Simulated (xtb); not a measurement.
# C5H5Cl (SMILES C/C=C1C=C\1Cl): GFN1-xTB

What is the electronic atomisation energy of C5H5Cl at GFN1-xTB? 

Program for the calculation: xtb 6.7.1.

8 further runs of the same task are left out: 8 set aside as unsound or not needed.

### Step 1. Starting point

C5H5Cl: 11 atoms, total charge 0, spin state singlet. As SMILES, `C/C=C1C=C\1Cl`. Geometry: relaxed at GFN2-xTB.

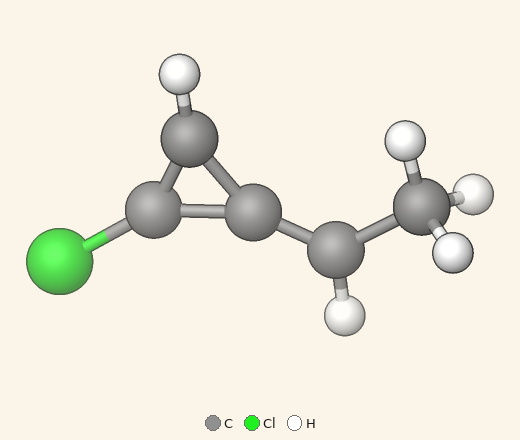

Viewed from a chosen angle; carbon grey, chlorine green, hydrogen white.

### Step 2. Energy and gradient at GFN1-xTB

Contents of geom.xyz:

```xyz
11

C      0.54038    -1.06039     1.37640
C      0.65511     0.20063     0.57232
C     -0.10732     0.47317    -0.45779
C     -1.18834     0.14742    -1.39734
C     -0.55272     1.29718    -1.56416
Cl    -0.37217     2.71008    -2.44493
H      1.47480    -1.62032     1.33891
H     -0.25844    -1.68778     0.99052
H      0.33222    -0.82942     2.42078
H      1.41649     0.90280     0.88080
H     -1.94001    -0.53336    -1.71552
```

On the command line:

```bash
$ xtb geom.xyz --json --gfn 1 --grad > geom.out 2> xtb.err
```

Standard output:

```text
* xtb version 6.7.1
[...]
          :  # basis functions                  40          :
[...]
          :  # electrons                        32          :
[...]
          :  Hamiltonian                  GFN1-xTB          :
[...]
          :  net charge                          0          :
          :  unpaired electrons                  0          :
[...]
   *** convergence criteria satisfied after 10 iterations ***
[...]
         ::                     SUMMARY                     ::
         :::::::::::::::::::::::::::::::::::::::::::::::::::::
         :: total energy             -17.396392262678 Eh    ::
         :: gradient norm              0.021980397291 Eh/a0 ::
         :: HOMO-LUMO gap              3.387199663788 eV    ::
         ::.................................................::
         :: SCC energy               -17.651432700254 Eh    ::
         :: -> electrostatic           0.003529952821 Eh    ::
         :: repulsion energy           0.259077172845 Eh    ::
         :: dispersion energy         -0.004036735269 Eh    ::
         :: halogen bond corr.         0.000000000000 Eh    ::
         :: add. restraining           0.000000000000 Eh    ::
         :: total charge              -0.000000000000 e     ::
         :::::::::::::::::::::::::::::::::::::::::::::::::::::
[...]
        16        2.0000           -0.3897133             -10.6046 (HOMO)
        17                         -0.2652360              -7.2174 (LUMO)
[...]
          | TOTAL ENERGY              -17.396392262678 Eh   |
          | GRADIENT NORM               0.021980397291 Eh/α |
          | HOMO-LUMO GAP               3.387199663788 eV   |
           -------------------------------------------------
[...]
```

Standard error:

```text
normal termination of xtb
```

Wall time 0.033 s (1 thread of Intel Xeon 6975P-C (Granite Rapids), shared host).

### Step 3. The C atom: the energy at GFN1-xTB

Contents of input.xyz:

```xyz
1
C
C      0.00000000     0.00000000     0.00000000
```

Run the same way, it converges to -1.73932 Eh (log not shown).

### Step 4. The Cl atom: the energy at GFN1-xTB

Contents of struc.tmol:

```
$coord
      0.000000000000      0.000000000000      0.000000000000  cl
$end
```

Run the same way, it converges to -4.16635 Eh (log not shown).

### Step 5. The H atom: a single-point energy at GFN1-xTB

Contents of xtb.inp:

```
$chrg 0
$spin 1
$end
```

Contents of coord:

```
$coord angs
     0.0000000     0.0000000     0.0000000  H
$end
```

Run the same way, it converges to -0.40143 Eh (log not shown).

### Step 6. Results

At GFN1-xTB:

| quantity | value |
| --- | --- |
| molecule: total energy | -17.39639 Eh |
| molecule: dipole moment | 1.03 D |
| molecule: HOMO energy | -10.60 eV |
| molecule: LUMO energy | -7.22 eV |
| molecule: HOMO–LUMO gap | 3.39 eV |
| molecule: dispersion energy | -10.60 kJ/mol |
| molecule: largest force on an atom | 0.920 eV/Å |
| C atom: total energy | -1.73932 Eh |
| C atom: dipole moment | 0.00 D |
| C atom: HOMO energy (partly filled) | -10.05 eV |
| C atom: LUMO energy | -10.05 eV |
| Cl atom: total energy | -4.16635 Eh |
| Cl atom: dipole moment | 0.00 D |
| Cl atom: HOMO energy (partly filled) | -12.88 eV |
| Cl atom: LUMO energy | -1.19 eV |
| H atom: total energy | -0.40143 Eh |
| H atom: dipole moment | 0.00 D |
| H atom: HOMO energy (partly filled) | -10.92 eV |
| electronic atomisation energy | 68.744 eV |

In words: The method runs without spin polarisation, so open shells lack the exchange term that lowers high spin: such energies come out too high. The largest force (molecule) is 0.92 eV/Å: the shape isn't a stationary point for this species at this level. Taking the molecule apart into free atoms costs 68.74 eV (1585 kcal/mol), before zero-point energy and without spin-orbit coupling. Tight-binding and semi-empirical models aren't fitted to free atoms, so this value can be far from the true one. Mulliken charges (molecule) run from -0.11 on C2 to +0.12 on C5.
